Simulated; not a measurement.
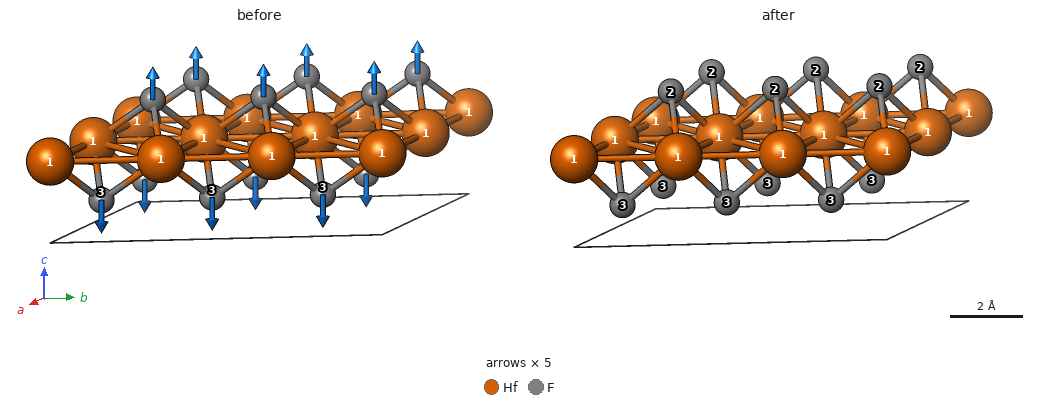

The structure of a slab of composition HfF2 (coarse preliminary run) before (left) and after (right) a relaxation, at one scale. The blue arrows give the displacements (the part carried along by the change of the cell is left out), magnified 5 times.

Style: ball-and-stick. Shown: the 2 × 3 repeat of the cell, outlined in the plane, without the vacuum, slightly off an axis.

Level of theory: DFT PBE+D3(BJ), scalar-relativistic, plane waves, PAW. Settings: plane-wave cutoff 420 eV; k-point mesh 9 × 9 × 1; occupations gaussian; smearing width 0.1 eV; no spin polarisation; cell and atoms relaxed; force threshold 0.05 eV/Å; at most 80 steps.

Describe what moved and what it gained.

Answer. The energy falls by 0.495 eV per cell of the calculation in 5 accepted moves (7 points after the start). Largest force component: 1.8 eV/Å at the start, 0.0014 eV/Å at the end. At 2 points the geometry stayed and the basis and grid were re-selected for the new cell (energy shift of 8.0 meV per cell of the calculation at most each time). The largest moves relative to the cell and the layer's centre, 0.19 Å, are those of F2 and F3. F2 goes along the normal (+c). Hf stays in place. In the plane the drawn cell goes a 6.235 → 5.874 Å (−5.8 %), b 9.353 → 8.812 Å (−5.8 %). Near-neighbour distances that change, for instance: Hf1–Hf1 3.118 → 2.937 Å, Hf1–F2 2.233 → 2.273 Å. Bond angles that change, for instance: Hf1–F2–Hf1 88.5° → 80.5°.

Time and hardware: the PBE+D3(BJ) cell relaxation behind this (3 atoms in its input) took 18 s of wall time on one thread (processor not recorded). The program was a development build.
